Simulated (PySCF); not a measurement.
# CH₄O₃, SMILES `O.OC=O`: electronic structure

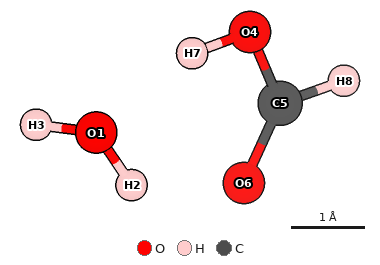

The molecule, with its atoms numbered as below.

Coordinates in Å:

```
O1      -1.8841    0.0071    0.0707
H2      -1.3429   -0.7861    0.2297
H3      -2.3134   -0.1206   -0.7787
O4       0.5665    1.1151    0.0120
C5       1.1830   -0.0359   -0.0309
O6       0.6559   -1.1169    0.0127
H7      -0.4194    0.9732    0.0985
H8       2.2713    0.1066   -0.1268
```

### 1. Bonding charge

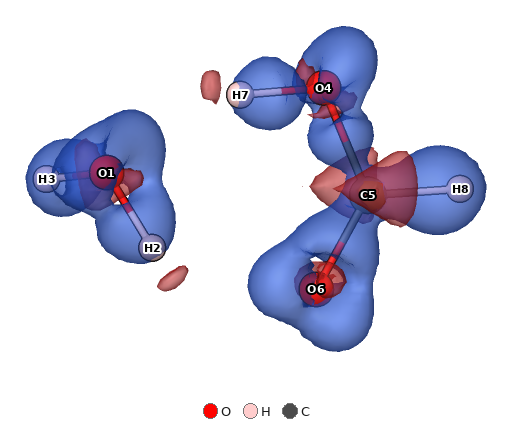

Deformation density (molecule less spherical, spin-averaged free atoms at the same positions), surfaces at ±0.13 e/Å³; blue: gain, red: loss.

Method: r2SCAN/6-311+G**; geometry: an unrelaxed start of a pair search; program: PySCF.

Question: Describe the bonding that the map shows.

Answer: O1–H3: +0.81 e/Å³ at the bond critical point (bond length 0.96 Å). C5–H8: +0.76 e/Å³ at the bond critical point (bond length 1.10 Å). O1–H2: +0.76 e/Å³ at the bond critical point (bond length 0.97 Å). O4–H7: +0.65 e/Å³ at the bond critical point (bond length 1.00 Å). C5–O6: +0.59 e/Å³ at the bond critical point (bond length 1.20 Å). O4–C5: +0.27 e/Å³ at the bond critical point (bond length 1.31 Å). O1–H7: −0.06 e/Å³ at the bond critical point (bond length 1.75 Å). In all, 1.7 electrons gather in the regions of gain relative to the promolecule. A small or negative value marks a very polar bond, one between electron-rich atoms, whose free-atom densities already overlap strongly, a long bond to a heavier atom, or a closed-shell contact such as a hydrogen bond.

### 2. Bond critical points

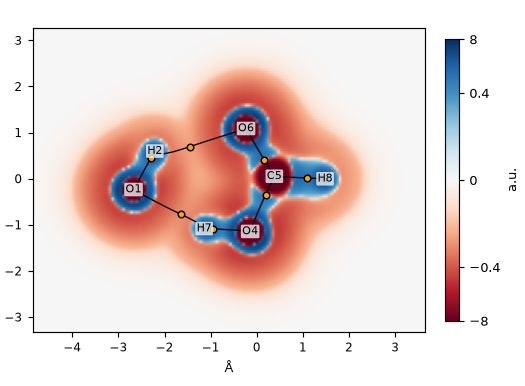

Negative Laplacian of the density (−∇²ρ) in the plane of O1, H2, O4, C5, O6, H7 and H8 (blue positive, red negative, colour scale in a.u., logarithmic beyond ±0.04), with bond paths and bond critical points (dots).

Question: Sort the bonds in the plane by the sign of ∇²ρ at their critical points.

Answer: Concentrated (∇²ρ < 0): O1–H2 (−2.46 a.u.); O4–C5 (−0.26 a.u.); O4–H7 (−2.22 a.u.); C5–H8 (−0.98 a.u.). Depleted (∇²ρ > 0): C5–O6 (0.00 a.u., H = −0.700); O1–H7 (+0.12 a.u., H = −0.002); H2–O6 (+0.08 a.u., H = +0.002). A positive Laplacian with clearly negative H marks a strongly polar covalent bond, whose critical point lies close to the core of the less electronegative atom.

Question: Where along O4–H7 does the critical point lie?

Answer: 0.81 Å from O4 and 0.19 Å from H7.

### 3. Local ionisation energy

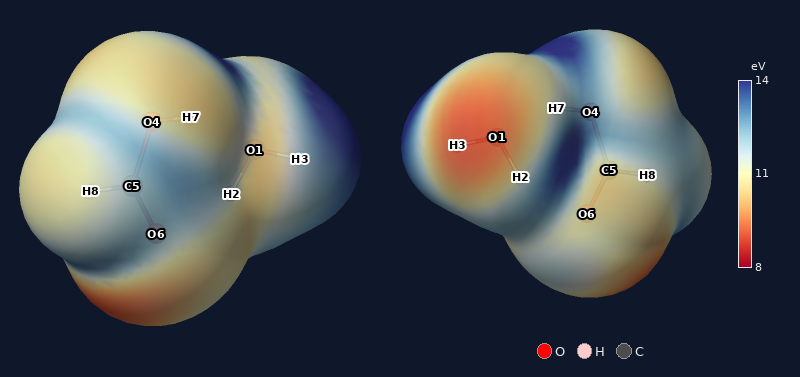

Average local ionisation energy on the surface of electron density 0.001 a.u. (back view left, front view right).

Question: Where are the most loosely bound electrons on this surface?

Answer: The lowest value is 9.0 eV, 1.8 Å from O6. Further minima include 9.0 eV, 1.9 Å from O1; 10.3 eV, 1.8 Å from O4; 10.3 eV, about equally far (1.8 Å) from H2 and O6. For comparison, the highest occupied orbital lies at −7.2 eV.

Cost: the PySCF run behind this (8 atoms in its input) needed 46 s of wall time on one thread of Intel Xeon at 2.5 GHz (Skylake/Cascade Lake). The host was shared with other jobs, which can slow a run.
